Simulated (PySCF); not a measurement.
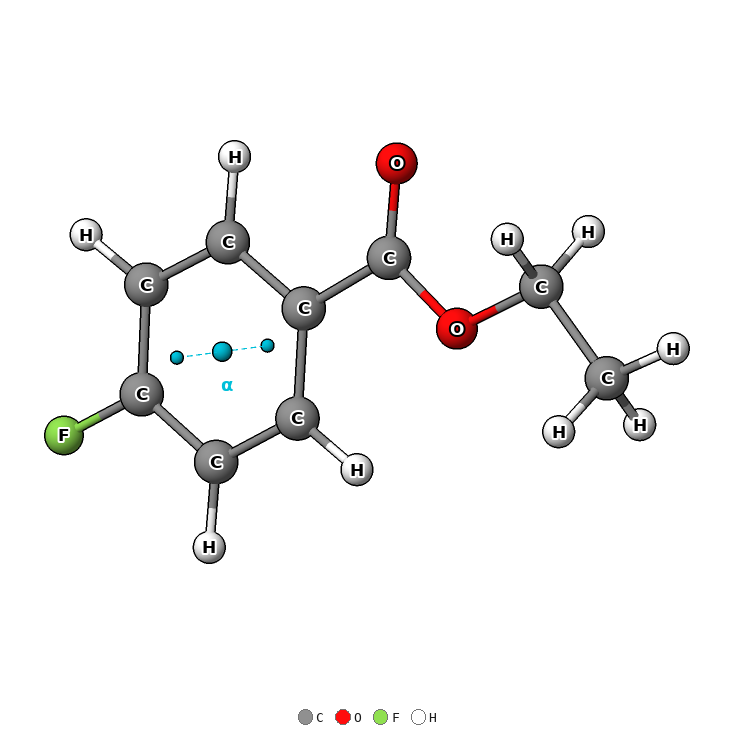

The small points mark where nucleus-independent chemical shifts (NICS) were computed: at the centre of each lettered ring and 1 Å above and below it. The geometry was computed by an optimisation with PBE0-D3(BJ)/def2-SVP. No frequency run is at hand to confirm it as a minimum. Properties computed with GIAO WP04/pcSseg-1 NMR shielding, non-relativistic, IEF-PCM chloroform (PySCF 2.14.0).

Give NICS(0), NICS(1) and the out-of-plane component NICS(1)zz for each ring (means of the two sides).

```csv
ring,members,NICS(0),NICS(1),NICS(1)zz
α,C6,−9.9,−10.7,−25.5
```

Values in ppm.

What do the values say about the ring currents?

Answer. Ring α: diatropic, as in an aromatic ring. NICS is one index among several.

Cost: the WP04/pcSseg-1 NMR shielding run behind this (21 atoms in its input) took 98 s on one thread (processor not recorded).
